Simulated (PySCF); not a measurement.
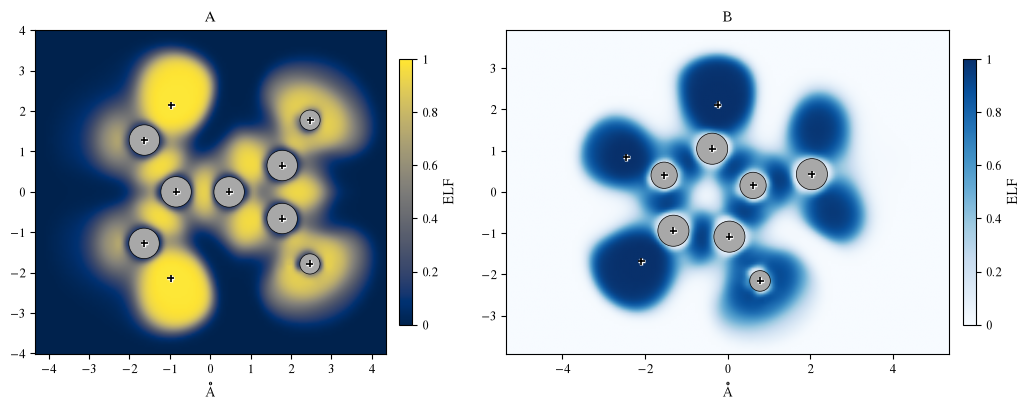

The ELF of 2 systems, each on a plane through atoms (crosses mark nuclei in the plane; grey discs cover the cores).

All numbers below come from PBE0/def2-SVPD, SCF density, gas phase in PySCF 2.14.0.

System 1: C$_{6}$H$_{6}$F$_{2}$ (SMILES CC(C)=C1C(F)=C1F), the plane of atoms C5, C4 and C7. Geometry: GFN2-xTB.

```xyz
14

C    -1.2080   -0.6392    1.0896
C    -0.4001    0.0430    0.0224
C    -1.1571    0.8974   -0.9543
C     0.9028   -0.0991   -0.0531
C     2.1942   -0.6352    0.3936
F     2.8567   -1.3842    1.2506
C     2.2179    0.1529   -0.6551
F     2.9200    0.7532   -1.5939
H    -0.5714   -1.2301    1.7418
H    -1.9515   -1.2946    0.6371
H    -1.7362    0.0998    1.6912
H    -1.8988    0.2986   -1.4816
H    -0.4859    1.3436   -1.6822
H    -1.6832    1.6933   -0.4284
```

System 2: C$_{5}$H$_{8}$FN$_{2}$ (SMILES CCn1c[nH+]cc1F) (charge +1), the plane of atoms C6, C7 and F8. Geometry: GFN2-xTB.

```xyz
16

C    -2.1036   -0.3222    0.5258
C    -1.2314   -0.2047   -0.7192
N     0.1536    0.0438   -0.3567
C     0.7407    1.2247   -0.1787
N     2.0009    1.0339    0.1998
C     2.2534   -0.3034    0.2781
C     1.0844   -0.9165   -0.0696
F     0.7816   -2.1826   -0.1618
H    -1.7809   -1.1508    1.1507
H    -3.1287   -0.5085    0.2211
H    -2.0813    0.5939    1.1102
H    -1.5693    0.6189   -1.3496
H    -1.2681   -1.1348   -1.2905
H     0.2654    2.1760   -0.3270
H     2.6765    1.7623    0.3970
H     3.1993   -0.7211    0.5592
```

> Which map belongs to which system?

Panel A is system 1, C$_{6}$H$_{6}$F$_{2}$: the plane holds C, F and H. C–C (1.31 Å): the ELF peaks at about 0.80 between the atoms; a multiple bond. Panel B is system 2, C$_{5}$H$_{8}$FN$_{2}$: the plane holds C, N, F and H. C–F (1.31 Å): the ELF peaks at about 0.85 between the atoms: a shared but strongly polarised pair.

Of two timed runs behind this (TDDFT PBE0/def2-SVPD; inputs of 14 to 16 atoms), the shorter took 77 s of wall time and the longer 1.8 min, on one thread of Intel Xeon at 2.5 GHz. The hosts were shared, so the times are rough.
